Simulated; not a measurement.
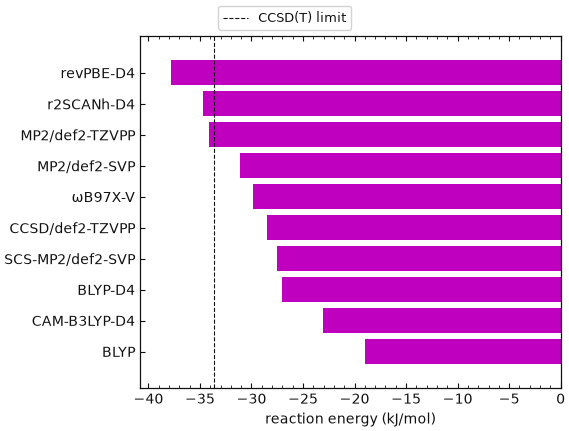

Electronic reaction energy of AlNH₄ ([NH2][AlH2]) + SiNH₅S (N[SiH2]S) → AlSiNH₆S (N[SiH2][S][AlH2]) + NH₃ (N) (SMILES in brackets) at several levels (functionals in def2-TZVPP unless a basis is named), isolated molecules at PBE0-D4 triple-zeta geometries, minima by their frequencies, no zero-point or thermal terms. The line is frozen-core CCSD(T) at the basis limit (MP2 extrapolated from triple and quadruple zeta, plus CCSD(T) less MP2 in a smaller set). No dispersion term is added to BLYP. The distance of MP2/def2-TZVPP, MP2/def2-SVP, CCSD/def2-TZVPP and SCS-MP2/def2-SVP to the limit includes basis error.

What do zero-point energy and temperature add?

Zero-point change 7.3 kJ/mol; at 298.15 K and 1 bar the CCSD(T) limit plus thermal terms gives an enthalpy of reaction of −24.5 and a free energy of −20.6 kJ/mol (harmonic PBE0-D4 modes, ideal gas).

What range do the values span, the line included?

From −37.8 kJ/mol (revPBE-D4) to −19.0 kJ/mol (BLYP).

Note: one conformer of each flexible molecule.
